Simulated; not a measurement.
# Scatterers in a linear As chain

Aim: how strongly do single defects scatter electrons in this chain?

Program: an electronic-structure code. Level of theory: DFT LDA, plane waves, PAW; relaxation of a chain's period, in the first sound run; inputs show where later runs differ. Results are calculated unless marked as measured.

## Step 1: Starting point

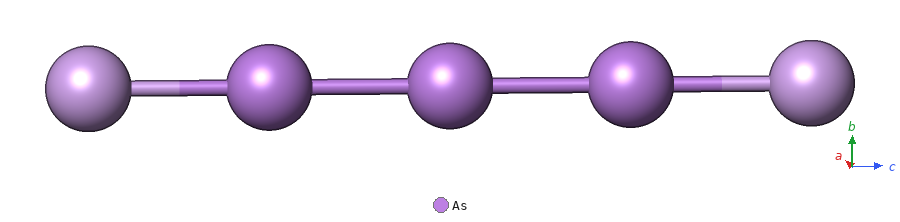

The cell as given, from the side, with the c axis across the page (arsenic purple). 1×1×2 cells are drawn. Some periodic images of atoms are drawn too.

The cell holds 1 atom: 1 As. Its edges and angles: a = 7.500 Å, b = 7.500 Å, c = 2.213 Å, α = 90.0°, β = 90.0°, γ = 90.0°. Vacuum lies along a and b. The structure's axis is c.

## Step 2: Relaxing the period

Band widths follow the bond lengths, so the chain is relaxed first. The atoms and the third cell vector are free; the box across stays fixed as vacuum. Moments are seeded so that a magnetic state can form if it lies lower. A Fermi-Dirac smearing is set since the result may be a metal. The pressure printed is a third of the stress's trace over the whole box, vacuum included; only the stress along the axis is relaxed.

input.yaml reads:

```yaml
crystal:
  lattice:
    - [7.5, 0.0, 0.0]
    - [0.0, 7.5, 0.0]
    - [0.0, 0.0, 2.2134]
  atoms:
    - { symbol: As, position: [0.5, 0.5, 0.0], spin: 0.3 }
magnetization:
  spin_polarized: true
kpoints:
  mp_grid: { grid: [1, 1, 37] }
scf:
  occupations: { method: fermi_dirac, width: 0.05 }
hamiltonian:
  xc: lda
relax:
  cell: { fix: [a, b, alpha, beta, gamma] }
  max_steps: 60
```

Command:

```sh
> dft run input.yaml --threads 4 --pin off --max-ram 8192MiB --backend cpu --events-out ev --progress --plain --runs-dir out
```

Numbers of over 12 decimals in the logs are rounded to 6 here.

Output:

```text
Engine: dft, x86_64-unknown-linux-gnu
Pseudopotentials: kind: paw
Pseudopotential: As, paw, valence charge 15, recommended cutoff 420 eV (normal), As.paw
Functional definition: SPW92
  exchange = slater_x
  correlation = pw_c
Crystal: 1 atoms, lattice volume = 124.504 Å³
Basis set: ecut = 420 eV, 2463 PW (Γ)
Bands: 12, of which v1, the nominal top of the filled ones, is band 8 counted from 1 (7 counted from 0)
Symmetry: 16 space group operations
Space group: P4/mmm (ITA 123), of the structure as read, at distance tolerance 5.0e-5 Å
Magnetic group: BNS 123.339 (UNI 999), of the structure as read, at distance tolerance 5.0e-5 Å
k-points: 19 of 37
Non-local potential: As, projectors of the file, l = 0: 2, l = 1: 2, l = 2: 3, l = 3: 1
PAW form: soft (Blöchl's): semilocal exchange-correlation on the pseudo side does not see the compensation charge
PAW frozen core: As, regenerated for the run's functional, and the local potential with it (the file was generated under x = pbe(κ = 0.804, μ = 0.219515), c = pbe(β = 0.066725))
PAW one-centre angular grid: As, 590 points (default); XC on 64 Gauss nodes
Initial density: superposition of atomic densities (neutral atoms: chi_scale 0, normalization atom)
Starting moments: Σ|m| = 0.3 μB on 1 of 1 site
Initial wavefunctions: pseudopotential atomic-orbital guess
Functional: x = slater, c = lda
iter 1 solved again at ethr=8.75e-4 eV; its pass at ethr=3.10e-3 eV (dr2=1.31e-1 eV) is discarded
SCF iter   1: F=—  HF=-4772.252862 eV  |F-HF|=—  |Δ(HF+E_count)|=         —  Δρ=1.07e-2 (↑1.07e-2 ↓1.04e-2)  dr2=1.33e-1  dr2_m=1.11e-1  M=0.043 μB ∫|m|=0.043 μB  β_m=0.30  ethr=8.75e-4  ⟨swp⟩=1.0  Hψ=3428  notcnv=0
preconditioner: auto → LDOS  [metal: Δε(μ)=0.092 eV  Ē_g=10.065 eV  σ=0.050 eV  W_gap=0.40  n_scr=20 (ndim 8)  ℏωp=6.7 eV  f_vac=0.683  D(μ)=0.85/eV (n_scr^D=4)]
spin=Collinear: LDOS preconditioning applied to the charge; magnetization (m = ρ↑ − ρ↓) channel mixes plain (no charge-response kernel on spin).
SCF iter   2: F=—  HF=-4772.227444 eV  |F-HF|=—  |Δ(HF+E_count)|=   2.54e-2  Δρ=7.47e-3 (↑7.47e-3 ↓7.28e-3)  dr2=6.31e-2  dr2_m=5.50e-2  M=0.035 μB ∫|m|=0.035 μB  β_m=0.30  ethr=8.75e-4  ⟨swp⟩=2.0  Hψ=519  notcnv=0
SCF iter   3: F=—  HF=-4772.205164 eV  |F-HF|=—  |Δ(HF+E_count)|=   2.23e-2  Δρ=4.96e-3 (↑4.94e-3 ↓4.96e-3)  dr2=2.86e-3  dr2_m=2.73e-2  M=0.029 μB ∫|m|=0.029 μB  β_m=0.30  ethr=4.21e-4  ⟨swp⟩=2.7  Hψ=761  notcnv=0
SCF iter   4: F=—  HF=-4772.207265 eV  |F-HF|=—  |Δ(HF+E_count)|=   2.10e-3  Δρ=3.50e-3 (↑3.41e-3 ↓3.50e-3)  dr2=1.05e-3  dr2_m=1.35e-2  M=0.024 μB ∫|m|=0.024 μB  β_m=0.30  ethr=1.91e-5  ⟨swp⟩=2.2  Hψ=642  notcnv=0
SCF iter   5: F=—  HF=-4772.208098 eV  |F-HF|=—  |Δ(HF+E_count)|=   8.33e-4  Δρ=2.47e-3 (↑2.39e-3 ↓2.47e-3)  dr2=2.10e-5  dr2_m=6.73e-3  M=0.019 μB ∫|m|=0.019 μB  β_m=0.30  ethr=7.02e-6  ⟨swp⟩=2.0  Hψ=683  notcnv=0
SCF iter   6: F=—  HF=-4772.208616 eV  |F-HF|=—  |Δ(HF+E_count)|=   5.18e-4  Δρ=1.72e-3 (↑1.71e-3 ↓1.72e-3)  dr2=3.02e-6  dr2_m=3.35e-3  M=0.016 μB ∫|m|=0.016 μB  β_m=0.30  ethr=1.40e-7  ⟨swp⟩=2.0  Hψ=738  notcnv=0
SCF iter   7: F=—  HF=-4772.208888 eV  |F-HF|=—  |Δ(HF+E_count)|=   2.72e-4  Δρ=1.21e-3 (↑1.21e-3 ↓1.21e-3)  dr2=3.37e-7  dr2_m=1.68e-3  M=0.013 μB ∫|m|=0.013 μB  β_m=0.30  ethr=2.01e-8  ⟨swp⟩=2.1  Hψ=745  notcnv=0
Mixer restart at iter 7: flushing history
spin-set hold released at iteration 7 (site moments contracting): the magnetisation degrees of freedom join the quasi-Newton model from the next iteration; the mixer history was flushed
SCF iter   8: F=—  HF=-4772.209033 eV  |F-HF|=—  |Δ(HF+E_count)|=   1.45e-4  Δρ=8.59e-4 (↑8.59e-4 ↓8.57e-4)  dr2=1.94e-7  dr2_m=8.40e-4  M=0.011 μB ∫|m|=0.011 μB  β_m=0.65  ethr=6.67e-10  ⟨swp⟩=4.7  Hψ=1455  notcnv=0
SCF iter   9: F=—  HF=-4772.209213 eV  |F-HF|=—  |Δ(HF+E_count)|=   1.80e-4  Δρ=5.14e-5 (↑4.93e-5 ↓5.14e-5)  dr2=1.26e-8  dr2_m=2.89e-6  M=0.003 μB ∫|m|=0.003 μB  β_m=0.82  ethr=6.67e-10  ⟨swp⟩=2.4  Hψ=1759  notcnv=0
SCF iter  10: F=—  HF=-4772.209218 eV  |F-HF|=—  |Δ(HF+E_count)|=   5.02e-6  Δρ=2.44e-5 (↑2.43e-5 ↓2.44e-5)  dr2=8.87e-9  dr2_m=6.76e-7  M=0.001 μB ∫|m|=0.002 μB  β_m=0.91  ethr=8.41e-11  ⟨swp⟩=4.6  Hψ=1468  notcnv=0
SCF iter  11: F=—  HF=-4772.209219 eV  |F-HF|=—  |Δ(HF+E_count)|=   1.71e-6  Δρ=5.12e-6 (↑4.75e-6 ↓5.12e-6)  dr2=2.36e-8  dr2_m=2.16e-8  M=0.000 μB ∫|m|=0.000 μB  β_m=0.76  ethr=5.91e-11  ⟨swp⟩=4.6  Hψ=1468  notcnv=0
SCF iter  12: F=—  HF=-4772.209219 eV  |F-HF|=—  |Δ(HF+E_count)|=   4.69e-8  Δρ=1.19e-6 (↑1.17e-6 ↓1.19e-6)  dr2=5.50e-11  dr2_m=1.57e-9  M=0.000 μB ∫|m|=0.000 μB  β_m=0.88  ethr=5.91e-11  ⟨swp⟩=4.0  Hψ=1303  notcnv=0
SCF iter  13: F=-4772.209219 eV  HF=-4772.209219 eV  |F-HF|=2.73e-12  |Δ(HF+E_count)|=   4.00e-9  Δρ=4.45e-8 (↑4.45e-8 ↓3.02e-8)  dr2=7.83e-13  dr2_m=1.41e-12  M=0.000 μB ∫|m|=0.000 μB  ethr=1.00e-12  ⟨swp⟩=3.0  Hψ=1113  notcnv=0
WARN: the starting moments were not kept: the SCF closed with an absolute magnetisation of 2.0e-6 μB, where they sum to 0.3 μB in size (1 site). That is at most 0.1 of that sum. Measured as dr2_m measures the in/out step, that magnetisation stands 5.7e-13 eV from none, at or under the dr2_threshold of 1.0e-7 eV: it is no larger than a step whose dr2_m would equal this threshold. The system may hold no moment; this SC [...]
SCF 1 converged in 13 iterations: F = -4772.209219 eV  dr2 = 7.83e-13
  greatest PAW one-centre occupation: 0.999 electrons in one spin orbital (limit 2), on the As atom at site 0 (counted from 0), in its partial waves of l = 2
relax step   1: F+E_penalty+E_count = -4772.20921940 eV  Δ(F+E_penalty+E_count) = +0.000e0 eV  max|allowed force component| = 0.000e0 eV/Å  Δτ_max = 0.0000 Å  P = +1.292 GPa  Ω = 124.504 Å³  fix = [a, b, alpha, beta, gamma]  reactions: a +0.118, b +0.118 GPa  (13 SCF iters, dr2 threshold 1.00e-7 eV, accepted)
Crystal: 1 atoms, lattice volume = 127.756 Å³
Basis set: ecut = 420 eV, 2511 PW (Γ)
Initial density: handed on by an earlier stage of this run
Starting moments: Σ|m| = 0.3 μB on 1 of 1 site; this step starts from the density that it was given
Initial wavefunctions: those handed on with the density
iter 1 solved again at ethr=3.12e-5 eV; its pass at ethr=3.10e-3 eV (dr2=4.67e-3 eV) is discarded
SCF iter   1: F=—  HF=-4772.252640 eV  |F-HF|=—  |Δ(HF+E_count)|=         —  Δρ=8.12e-4 (↑6.69e-4 ↓8.12e-4)  dr2=4.77e-3  dr2_m=5.13e-5  M=-0.001 μB ∫|m|=0.002 μB  β_m=0.30  ethr=3.12e-5  ⟨swp⟩=1.2  Hψ=3224  notcnv=0
[...]
SCF iter   4: F=-4772.251487 eV  HF=-4772.251487 eV  |F-HF|=1.29e-8  |Δ(HF+E_count)|=   4.75e-8  Δρ=5.18e-6 (↑5.18e-6 ↓3.33e-6)  dr2=3.39e-8  dr2_m=1.06e-8  M=-0.000 μB ∫|m|=0.000 μB  β_m=0.72  ethr=6.67e-10  ⟨swp⟩=4.4  Hψ=1455  notcnv=0
iter 5 did not close the SCF: its close was put off for a magnetic moment that had not settled (scf_convergence_deferred on its scf_iter line)
SCF iter   5: F=-4772.251487 eV  HF=-4772.251487 eV  |F-HF|=3.47e-10  |Δ(HF+E_count)|=   1.64e-8  Δρ=4.92e-7 (↑4.92e-7 ↓4.77e-7)  dr2=2.57e-10  dr2_m=2.12e-10  M=-0.000 μB ∫|m|=0.000 μB  β_m=0.77  ethr=2.26e-10  ⟨swp⟩=1.7  Hψ=1384  notcnv=0
iter 6 did not close the SCF: its close was put off for a magnetic moment that had not settled (scf_convergence_deferred on its scf_iter line)
SCF iter   6: F=-4772.251487 eV  HF=-4772.251487 eV  |F-HF|=5.28e-11  |Δ(HF+E_count)|=  4.57e-10  Δρ=1.92e-7 (↑1.92e-7 ↓1.70e-7)  dr2=4.17e-12  dr2_m=3.69e-11  M=-0.000 μB ∫|m|=0.000 μB  β_m=0.88  ethr=1.71e-12  ⟨swp⟩=1.0  Hψ=1261  notcnv=0
SCF iter   7: F=-4772.251487 eV  HF=-4772.251487 eV  |F-HF|=4.55e-12  |Δ(HF+E_count)|=  8.55e-11  Δρ=3.81e-8 (↑3.66e-8 ↓3.81e-8)  dr2=8.34e-14  dr2_m=1.61e-12  M=-0.000 μB ∫|m|=0.000 μB  ethr=1.00e-12  ⟨swp⟩=1.0  Hψ=1183  notcnv=0
the starting moments were not kept: the SCF closed with an absolute magnetisation of 2.4e-6 μB, where they sum to 0.3 μB in size (1 site). That is at most 0.1 of that sum. Measured as dr2_m measures the in/out step, that magnetisation stands 8.7e-13 eV from none, at or under the dr2_threshold of 1.0e-7 eV: it is no larger than a step whose dr2_m would equal this threshold.
SCF 3 converged in 7 iterations: F = -4772.251487 eV  dr2 = 8.34e-14
relax step   3: F+E_penalty+E_count = -4772.25148660 eV  Δ(F+E_penalty+E_count) = -1.144e-3 eV  max|allowed force component| = 0.000e0 eV/Å  Δτ_max = 0.0000 Å  P = +0.111 GPa  Ω = 128.339 Å³  energy of the carried Pulay correction = -1.238e-4 eV  fix = [a, b, alpha, beta, gamma]  reactions: a +0.121, b +0.121 GPa  (7 SCF iters, dr2 threshold 1.00e-7 eV, accepted)
[...]
relax step   4: F+E_penalty+E_count = -4772.25151706 eV  Δ(F+E_penalty+E_count) = -3.046e-5 eV  max|allowed force component| = 0.000e0 eV/Å  Δτ_max = 0.0000 Å  P = +0.082 GPa  Ω = 128.457 Å³  energy of the carried Pulay correction = -1.275e-4 eV  fix = [a, b, alpha, beta, gamma]  reactions: a +0.121, b +0.121 GPa  (5 SCF iters, dr2 threshold 2.06e-8 eV, accepted)
Initial wavefunctions: pseudopotential atomic-orbital guess (no wavefunctions were taken with the density)
iter 1 solved again at ethr=3.37e-7 eV; its pass at ethr=3.10e-3 eV (dr2=5.05e-5 eV) is discarded
SCF iter   1: F=—  HF=-4772.251648 eV  |F-HF|=—  |Δ(HF+E_count)|=         —  Δρ=9.03e-6 (↑9.02e-6 ↓9.03e-6)  dr2=4.90e-8  dr2_m=6.22e-12  M=-0.000 μB ∫|m|=0.000 μB  β_m=0.30  ethr=3.37e-7  ⟨swp⟩=2.9  Hψ=3814  notcnv=0
eigensolver tolerance schedule: the retry pair's looser diagonalisation over-reported the residual by 1030.04 of it (diagonalisation noise at 0.13 of the residual, at the tolerance the schedule requests for it); recorded, not acted on — ethr = c·dr2/N_el stays at c = 1.0e-1
preconditioner: auto → Resta (q_TF=auto, 1.907 Å⁻¹)  ε∞=1.4  [insulator: Δε(μ)=0.410 eV  Ē_g=11.188 eV  σ=0.050 eV  W_gap=0.63  n_scr=20 (ndim 8)  ℏωp=7.3 eV  f_vac=0.699  D(μ)=1.04/eV (n_scr^D=8)  ε∞_Penn≈1.4  vacuum switching on, ρ_ref=9.1e-3 e/Å³]
spin=Collinear: Resta preconditioning applied to the charge; magnetization (m = ρ↑ − ρ↓) channel mixes plain (no charge-response kernel on spin).
SCF iter   2: F=—  HF=-4772.251656 eV  |F-HF|=—  |Δ(HF+E_count)|=   7.44e-6  Δρ=6.56e-6 (↑6.54e-6 ↓6.56e-6)  dr2=3.34e-8  dr2_m=4.11e-12  M=-0.000 μB ∫|m|=0.000 μB  β_m=0.47  ethr=3.26e-10  ⟨swp⟩=2.3  Hψ=758  notcnv=0
SCF iter   3: F=—  HF=-4772.251664 eV  |F-HF|=—  |Δ(HF+E_count)|=   8.50e-6  Δρ=2.10e-6 (↑2.09e-6 ↓2.10e-6)  dr2=4.05e-9  dr2_m=1.22e-12  M=-0.000 μB ∫|m|=0.000 μB  β_m=0.55  ethr=2.23e-10  ⟨swp⟩=2.0  Hψ=726  notcnv=0
SCF iter   4: F=—  HF=-4772.251665 eV  |F-HF|=—  |Δ(HF+E_count)|=   9.46e-7  Δρ=3.26e-7 (↑3.18e-7 ↓3.26e-7)  dr2=1.60e-10  dr2_m=3.01e-13  M=-0.000 μB ∫|m|=0.000 μB  β_m=0.64  ethr=2.70e-11  ⟨swp⟩=1.8  Hψ=520  notcnv=0
SCF iter   5: F=-4772.251665 eV  HF=-4772.251665 eV  |F-HF|=1.82e-12  |Δ(HF+E_count)|=   2.03e-8  Δρ=2.36e-8 (↑1.78e-8 ↓2.36e-8)  dr2=1.40e-12  dr2_m=7.08e-14  M=-0.000 μB ∫|m|=0.000 μB  ethr=1.00e-12  ⟨swp⟩=4.1  Hψ=1957  notcnv=0
the starting moments were not kept: the SCF closed with an absolute magnetisation of 4.9e-7 μB, where they sum to 0.3 μB in size (1 site). That is at most 0.1 of that sum. Measured as dr2_m measures the in/out step, that magnetisation stands 3.4e-14 eV from none, at or under the dr2_threshold of 1.0e-11 eV: it is no larger than a step whose dr2_m would equal this threshold.
SCF 5 converged in 5 iterations: F = -4772.251665 eV  dr2 = 1.40e-12
relax step   5: F+E_penalty+E_count = -4772.25166509 eV  Δ(F+E_penalty+E_count) = -1.480e-4 eV  max|allowed force component| = 0.000e0 eV/Å  Δτ_max = 0.0000 Å  P = +0.083 GPa  Ω = 128.457 Å³  fix = [a, b, alpha, beta, gamma]  reactions: a +0.121, b +0.121 GPa  stress off target by 5.20e-3 GPa on what of the cell is left free  SCF on the basis re-selected at this cell (its energy is not comparable with the rows above)  (5 SCF iters)
basis re-selected at this cell: Δ(F+E_penalty+E_count) = -1.480e-4 eV, ΔP = +0.001 GPa vs the last step (what re-selecting the basis moved, of the pressure what is left beyond the Pulay correction that the steps carried, after the strain that the cell walked since its last selection, with what the two solves' SCF thresholds leave and, on support functions, any second-order correction that the steps lacked; it is no measure of the basis error at this ecutwfc). The dense FFT grid was sized anew with the basis: this SCF ran on 54×54×16 points, the steps before it on 54×54×15, so part of this shift can come from that change (see relax.cell in the input reference). [rest of the remark cut]
SCF converged after 5 iterations
Magnetization: -0.0000 μB (7.5000 up, 7.5000 down)
Absolute magnetization: 0.0000 μB (∫|ρ↑−ρ↓|, with the PAW one-centre terms)
Spin contamination: 0.0000 ħ² per cell (⟨S²⟩ above its minimum at these occupations)
Per-site moments (μB) at R_I (Å): [(-1.7081404608186308e-7, 0.942016)]
Free energy (F): -4772.251665 eV
Harris-Foulkes:  -4772.251665 eV  (|F-HF|=1.82e-12)
Internal energy: -4772.244112 eV  (E = F + TS)
E sigma→0 (E₀):  -4772.247888 eV
Entropy (-TS):   -0.007553 eV (-7.553 meV/atom)
Fermi energy:    -2.778903 eV
--- Per-component energies (eV) ---
  E_band       = -425.934618
  E_kinetic    = 102.169758
  E_local      = -4074.426665  (includes V_loc(G=0)·N_el)
  E_nonlocal   = -665.561208
  E_hartree    = 2030.698853
  E_xc         = -77.533083
  E_vxc        = -77.635819  (∫ρ·V_xc dr)
  E_paw        = -1752.935324  (= ΣΔE_a)
  E_vpaw       = 228.121538  (= ΣTr[D̂ρ^β])
  E_aug_tail   = 0.000009  (compensation charges beyond the density's cutoff)
  E_ewald      = -336.731682
  E_core_change = 2.075230  (= ΣΔE_core)
  E_smearing   = -0.007553  (= −TS)
  E_closure    = -0.000000  (closes the sum)
  Σ components = -4772.251665   (vs F -4772.251665, Δ=0.00e0)
--- Forces (eV/Å), atoms counted from 1 ---
  atom   1  As     0.00000000    -0.00000000     0.00000000
  max |Σ_I F_I| component: 4.73e-30 eV/Å
--- Stress (GPa, compression-positive) ---
        0.121165       0.000000       0.000000
        0.000000       0.121165       0.000000
        0.000000       0.000000       0.005195
  P = ⅓ Tr σ = 0.0825 GPa (0.825 kbar)
--- Relaxed structure (4 steps of the walk, 4 accepted, 1 SCFs on fresh bases) ---
  F+E_penalty+E_count = -4772.25166509 eV   max|allowed force component| = 0.000e0 eV/Å   (the final SCF, on the basis selected at the relaxed cell)
  cell:  # Å, volume = 128.4567 Å³
    - [7.5, 0.0, 0.0]
    - [0.0, 7.5, 0.0]
    - [0.0, 0.0, 2.283674]
  atoms:
    - { symbol: As, position: [0.5, 0.5, 0.0] }
```

It took 13 s on 4 threads of Intel Xeon Platinum 8259CL at 2.50GHz (Skylake/Cascade Lake), shared host; peak memory 0.44 GiB; 21 s of CPU time.

The steps of the relaxation:

```
step  energy less that of the first step (eV)  largest force component (eV/Å)  pressure (GPa)  volume (Å³)
   1                                   0.0000                          0.0000            1.29       124.50
   2                                  -0.0411                          0.0000            0.26       127.76
   3                                  -0.0423                          0.0000            0.11       128.34
   4                                  -0.0423                          0.0000            0.08       128.46
  5*                                  -0.0424                          0.0000            0.08       128.46
```

Relaxation steps marked * repeat the geometry before them on a plane-wave basis chosen anew for their cell, so energy and pressure can jump there.

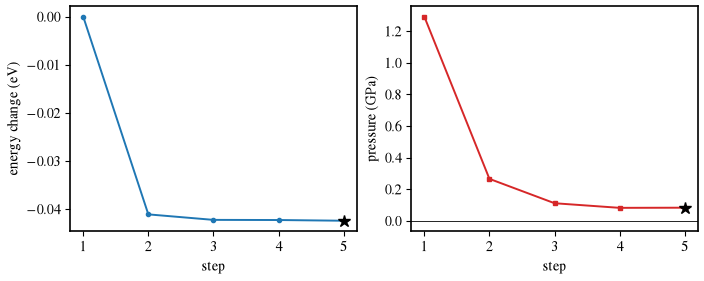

Energy and pressure along the relaxation. Stars mark steps on a basis chosen anew.

```
cell as run  before  after  change
      c (Å)   2.213  2.284  +3.2 %
```

The relaxed structure:

```
As
1.0
     7.50000    0.00000    0.00000
     0.00000    7.50000    0.00000
     0.00000    0.00000    2.28367
As
1
Direct
  0.50000 0.50000 0.00000
```

This step gave:

```yaml
energy_at_zero_smearing: -4772.2479 eV
cell_length_along_the_wire: 2.284 Å
```

The cell's length comes to 2.284 Å with no moment.

(Part 1 of 4 ends here.)

[Logs are printed without paths, hosts, clocks, repeated set-up lines and the standing remarks that a program may print on its own settings, such as how far it seeks lower states.]

[Hosts, paths, dates, database ids (printed as entryN), source tags and the programs' standing remarks are cut or masked in the printed files.]
